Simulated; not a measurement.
## Run report: AlGa3As4, geometry relaxation (part 1 of 2)

The run: geometry relaxation of AlGa3As4 (8 atoms in the cell). Method and program: DFT, LDA, plane waves, PAW, no spin polarisation.

Figures and captions count atoms from 1; the log counts them from 0 in places.

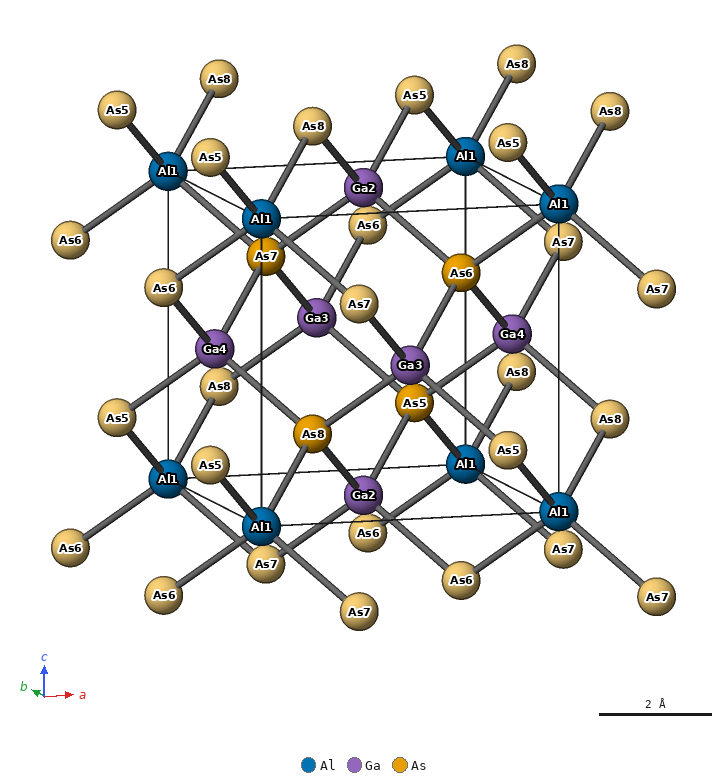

Figure 1. The structure as given in the input (ball-and-stick view of the cell of the calculation, seen slightly off an axis; neighbours outside the cell are drawn fainter; atoms are numbered from 1 in the order of the input). An atom can appear more than once, as a periodic image. Near neighbours in the periodic cell (some may lie outside the picture): Al has 4 As at 2.43 Å; Ga has 4 As at 2.43 Å; As has 1 Al at 2.43 Å and 3 Ga at 2.43 Å.

### Results in brief

| quantity | value |
| --- | --- |
| outcome | converged |
| space group (tolerance 0.01 Å) | P-43m (215) |
| electrons treated | 102 |
| free energy | −30731.3647 eV |
| Fermi energy | 8.257 eV |
| gap on the k-point mesh | 1.26 eV |
| pressure | 0.02 GPa |
| final volume | 176.57 Å³ |
| largest force (length of the vector) at the end | under 0.001 eV/Å |
| final cell | a = 5.610 Å, b = 5.610 Å, c = 5.610 Å, α = 90.00°, β = 90.00°, γ = 90.00° |
| hardware | 4 threads of Arm Neoverse V1, 24 GiB of memory available, shared host |
| wall time | 27 s (CPU time 1.8 min) |
| peak memory | 0.98 GiB |

Settings chosen away from the usual ones: basis.ecutwfc set to 800 eV (from 420); kpoints.mp_grid.shift set to [0.5, 0.5, 0.5]; accuracy set to high.

### Input file
```yaml
crystal:
  lattice:
    - [5.6075202882, 0.0, 0.0]
    - [0.0, 5.6075202882, 0.0]
    - [0.0, 0.0, 5.6075202882]
  atoms:
    - { symbol: Al, position: [0.0, 0.0, 0.0] }
    - { symbol: Ga, position: [0.5, 0.5, 0.0] }
    - { symbol: Ga, position: [0.5, 0.0, 0.5] }
    - { symbol: Ga, position: [0.0, 0.5, 0.5] }
    - { symbol: As, position: [0.7498386645, 0.7498386645, 0.2501613355] }
    - { symbol: As, position: [0.7498386645, 0.2501613355, 0.7498386645] }
    - { symbol: As, position: [0.2501613355, 0.7498386645, 0.7498386645] }
    - { symbol: As, position: [0.2501613355, 0.2501613355, 0.2501613355] }
basis:
  ecutwfc: "800 eV"
kpoints:
  mp_grid: { grid: [6, 6, 6], shift: [0.5, 0.5, 0.5] }
hamiltonian:
  xc: lda
scf:
  occupations: { method: gaussian, width: 0.02 }
output:
  forces: true
  eigenvalues: true
  stress: true
relax:
  adjacent_minimum: "off"
  f_tol: 0.005
  max_steps: 80
  cell: { stress_tol: 0.05 }
accuracy: high
```

Run as:
```bash
dft run input.yaml --threads 4 --pin off --max-ram 12288MiB --backend cpu --events-out ev --progress --plain --runs-dir out
```

### Output
```
Engine: dft, aarch64-unknown-linux-gnu
Pseudopotentials: kind: paw
Pseudopotential: Al, paw, valence charge 3, recommended cutoff 420 eV (normal), Al.paw
Pseudopotential: Ga, paw, valence charge 13, recommended cutoff 420 eV (normal), Ga.paw
Pseudopotential: As, paw, valence charge 15, recommended cutoff 420 eV (normal), As.paw
Functional definition: SPW92
  exchange = slater_x
  correlation = pw_c
Crystal: 8 atoms, lattice volume = 176.324 Å³
Basis set: ecut = 800 eV, 9045 PW (Γ)
Bands: 62, of which v1, the nominal top of the filled ones, is band 51 counted from 1 (50 counted from 0)
Symmetry: 24 space group operations
Space group: P-43m (ITA 215), of the structure as read, at distance tolerance 5.6e-5 Å
k-points: 10 of 216 (time reversal used)
Non-local potential: Al, projectors of the file, l = 0: 2, l = 1: 2, l = 2: 1
Non-local potential: Ga, projectors of the file, l = 0: 2, l = 1: 2, l = 2: 3, l = 3: 1
Non-local potential: As, projectors of the file, l = 0: 2, l = 1: 2, l = 2: 3, l = 3: 1
PAW form: soft (Blöchl's): semilocal exchange-correlation on the pseudo side does not see the compensation charge
PAW frozen core: Al, regenerated for the run's functional, and the local potential with it (the file was generated under x = pbe(κ = 0.804, μ = 0.2195149727645171), c = pbe(β = 0.06672455060314922))
PAW frozen core: Ga, regenerated for the run's functional, and the local potential with it (the file was generated under x = pbe(κ = 0.804, μ = 0.2195149727645171), c = pbe(β = 0.06672455060314922))
PAW frozen core: As, regenerated for the run's functional, and the local potential with it (the file was generated under x = pbe(κ = 0.804, μ = 0.2195149727645171), c = pbe(β = 0.06672455060314922))
PAW one-centre angular grid: Al, 110 points (default); XC on 64 Gauss nodes
PAW one-centre angular grid: Ga, 590 points (default); XC on 64 Gauss nodes
PAW one-centre angular grid: As, 590 points (default); XC on 64 Gauss nodes
Initial density: superposition of atomic densities (neutral atoms: chi_scale 0, normalization atom), corrected by the library's trained network
Initial wavefunctions: pseudopotential atomic-orbital guess
Functional: x = slater, c = lda
SCF iter   1: F=—  HF=-30731.378153 eV  |F-HF|=—  |Δ(HF+E_count)|=         —  Δρ=4.92e-3  dr2=2.80e-2  ethr=1.77e-3  ⟨swp⟩=7.6  Hψ=2589  notcnv=0  defer=1
preconditioner: auto → Resta (q_TF=auto, 2.490 Å⁻¹)  ε∞=3.5  [insulator: Δε(μ)=1.238 eV  Ē_g=13.833 eV  σ=0.020 eV  W_gap=1.00  n_scr=32 (ndim 8)  ℏωp=22.0 eV  f_vac=0.054  D(μ)=0.00/eV (n_scr^D=0)  ε∞_Penn≈3.5]
SCF iter   2: F=—  HF=-30731.366026 eV  |F-HF|=—  |Δ(HF+E_count)|=   1.21e-2  Δρ=2.86e-3  dr2=7.51e-3  ethr=2.75e-5  ⟨swp⟩=3.3  Hψ=1468  notcnv=0  defer=58
SCF iter   3: F=—  HF=-30731.365640 eV  |F-HF|=—  |Δ(HF+E_count)|=   3.86e-4  Δρ=8.82e-4  dr2=1.22e-3  ethr=7.37e-6  ⟨swp⟩=2.0  Hψ=924  notcnv=0  defer=58
SCF iter   4: F=—  HF=-30731.364524 eV  |F-HF|=—  |Δ(HF+E_count)|=   1.12e-3  Δρ=3.18e-4  dr2=1.65e-4  ethr=1.19e-6  ⟨swp⟩=3.0  Hψ=1231  notcnv=0  defer=58
SCF iter   5: F=—  HF=-30731.364537 eV  |F-HF|=—  |Δ(HF+E_count)|=   1.30e-5  Δρ=7.25e-5  dr2=1.42e-5  ethr=1.62e-7  ⟨swp⟩=2.0  Hψ=712  notcnv=0  defer=58
SCF iter   6: F=—  HF=-30731.364586 eV  |F-HF|=—  |Δ(HF+E_count)|=   4.84e-5  Δρ=1.90e-5  dr2=5.21e-7  ethr=1.40e-8  ⟨swp⟩=2.0  Hψ=872  notcnv=0  defer=58
SCF iter   7: F=-30731.364586 eV  HF=-30731.364586 eV  |F-HF|=4.02e-9  |Δ(HF+E_count)|=   1.97e-7  Δρ=2.68e-6  dr2=1.17e-8  ethr=9.80e-11  ⟨swp⟩=10.6  Hψ=3667  notcnv=0
SCF 1 converged in 7 iterations: F = -30731.364586 eV  dr2 = 1.17e-8
  greatest PAW one-centre occupation: 0.999 electrons in one spin orbital (limit 2), on the As atom at site 6 (counted from 0), in its partial waves of l = 2
relax step   1: F+E_penalty+E_count = -30731.36458605 eV  Δ(F+E_penalty+E_count) = +0.000e0 eV  max|allowed force component| = 2.829e-3 eV/Å  Δτ_max = 0.0000 Å  P = +0.123 GPa  Ω = 176.324 Å³  (7 SCF iters, dr2 threshold 1.00e-7 eV, accepted)
Crystal: 8 atoms, lattice volume = 176.574 Å³
Initial density: handed on by an earlier stage of this run
Initial wavefunctions: those handed on with the density
iter 1 solved again at ethr=1.27e-8 eV; its pass at ethr=3.10e-3 eV (dr2=1.29e-5 eV) is discarded
SCF iter   1: F=—  HF=-30731.364699 eV  |F-HF|=—  |Δ(HF+E_count)|=         —  Δρ=6.75e-5  dr2=1.16e-5  ethr=1.27e-8  ⟨swp⟩=2.9  Hψ=2586  notcnv=0
preconditioner: auto → Resta (q_TF=auto, 2.490 Å⁻¹)  ε∞=3.5  [insulator: Δε(μ)=1.259 eV  Ē_g=13.821 eV  σ=0.020 eV  W_gap=1.00  n_scr=32 (ndim 8)  ℏωp=22.0 eV  f_vac=0.042  D(μ)=0.00/eV (n_scr^D=0)  ε∞_Penn≈3.5]
SCF iter   2: F=—  HF=-30731.364696 eV  |F-HF|=—  |Δ(HF+E_count)|=   3.03e-6  Δρ=3.99e-5  dr2=3.93e-6  ethr=1.14e-8  ⟨swp⟩=1.5  Hψ=625  notcnv=0
SCF iter   3: F=—  HF=-30731.364696 eV  |F-HF|=—  |Δ(HF+E_count)|=   8.93e-7  Δρ=8.53e-6  dr2=1.78e-7  ethr=3.86e-9  ⟨swp⟩=2.9  Hψ=1095  notcnv=0
SCF iter   4: F=-30731.364695 eV  HF=-30731.364695 eV  |F-HF|=1.01e-8  |Δ(HF+E_count)|=   8.90e-8  Δρ=4.36e-6  dr2=2.88e-8  ethr=3.69e-11  ⟨swp⟩=7.6  Hψ=3039  notcnv=0
SCF 2 converged in 4 iterations: F = -30731.364695 eV  dr2 = 2.88e-8
relax step   2: F+E_penalty+E_count = -30731.36469542 eV  Δ(F+E_penalty+E_count) = -1.094e-4 eV  max|allowed force component| = 2.624e-4 eV/Å  Δτ_max = 0.0004 Å  P = +0.017 GPa  Ω = 176.574 Å³  energy of the carried Pulay correction = -2.650e-6 eV  (4 SCF iters, dr2 threshold 3.77e-8 eV, accepted)
Initial wavefunctions: pseudopotential atomic-orbital guess (no wavefunctions were taken with the density)
iter 1 solved again at ethr=3.08e-7 eV; its pass at ethr=3.10e-3 eV (dr2=3.14e-4 eV) is discarded
SCF iter   1: F=—  HF=-30731.364648 eV  |F-HF|=—  |Δ(HF+E_count)|=         —  Δρ=4.41e-6  dr2=2.88e-8  ethr=3.08e-7  ⟨swp⟩=3.3  Hψ=4487  notcnv=0
eigensolver tolerance schedule: the retry pair's looser diagonalisation over-reported the residual by 10903.70 of it (diagonalisation noise at an unbounded share of the residual, at the tolerance the schedule requests for it); recorded, not acted on — ethr = c·dr2/N_el stays at c = 1.0e-1
SCF iter   2: F=—  HF=-30731.364697 eV  |F-HF|=—  |Δ(HF+E_count)|=   4.94e-5  Δρ=2.45e-6  dr2=1.56e-8  ethr=2.82e-11  ⟨swp⟩=3.2  Hψ=1522  notcnv=0
SCF iter   3: F=—  HF=-30731.364697 eV  |F-HF|=—  |Δ(HF+E_count)|=   1.15e-9  Δρ=1.62e-6  dr2=5.91e-9  ethr=1.53e-11  ⟨swp⟩=2.0  Hψ=770  notcnv=0
SCF iter   4: F=—  HF=-30731.364697 eV  |F-HF|=—  |Δ(HF+E_count)|=   1.96e-9  Δρ=8.14e-7  dr2=1.25e-9  ethr=5.80e-12  ⟨swp⟩=3.0  Hψ=930  notcnv=0
SCF iter   5: F=—  HF=-30731.364697 eV  |F-HF|=—  |Δ(HF+E_count)|=  3.42e-10  Δρ=3.31e-7  dr2=2.77e-10  ethr=1.23e-12  ⟨swp⟩=2.9  Hψ=1202  notcnv=0
SCF iter   6: F=-30731.364697 eV  HF=-30731.364697 eV  |F-HF|=6.55e-11  |Δ(HF+E_count)|=  1.46e-11  Δρ=1.19e-7  dr2=4.42e-11  ethr=1.00e-12  ⟨swp⟩=4.0  Hψ=2461  notcnv=0
SCF 3 converged in 6 iterations: F = -30731.364697 eV  dr2 = 4.42e-11
  greatest PAW one-centre occupation: 0.999 electrons in one spin orbital (limit 2), on the As atom at site 5 (counted from 0), in its partial waves of l = 2
relax step   3: F+E_penalty+E_count = -30731.36469709 eV  Δ(F+E_penalty+E_count) = -1.669e-6 eV  max|allowed force component| = 2.558e-4 eV/Å  Δτ_max = 0.0000 Å  P = +0.017 GPa  Ω = 176.574 Å³  stress off target by 1.66e-2 GPa  SCF on the basis re-selected at this cell (its energy is not comparable with the rows above)  (6 SCF iters)
```

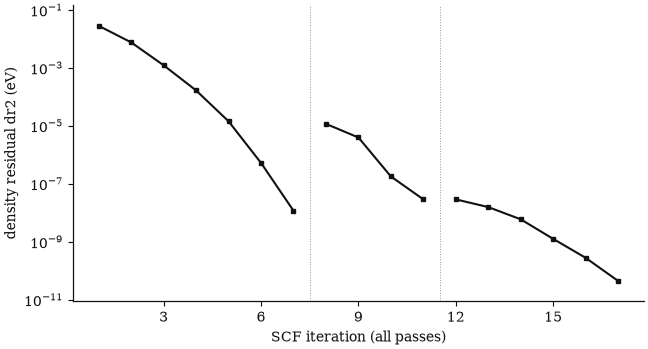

Figure 2. Convergence of the self-consistent field: density residual dr2 against the SCF iteration. The dotted lines part the SCF passes of the relaxation: geometry steps, rejected trials and re-solves on a re-selected basis. The passes take 7, 4 and 6 iterations.

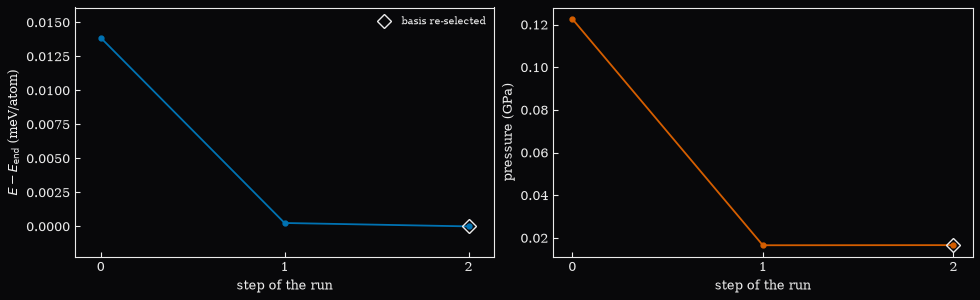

Figure 3. Progress of the relaxation, step by step (the first geometry is step 0 here and step 1 in the log). The atoms keep their places relative to the cell (all moves are under 0.005 Å). Cell: a = b = c 5.608 → 5.610 Å (0.0 %). Volume +0.1 %. The space group stays P-43m (No. 215). Over 1 geometry step the energy falls by next to nothing (0.0 meV per atom). The largest force component goes from 0.0028 to 0.00026 eV/Å. The pressure goes from 0.12 to 0.02 GPa. A last SCF at the same geometry on a re-selected plane-wave basis shifts the energy by next to nothing (0.0 meV per atom).
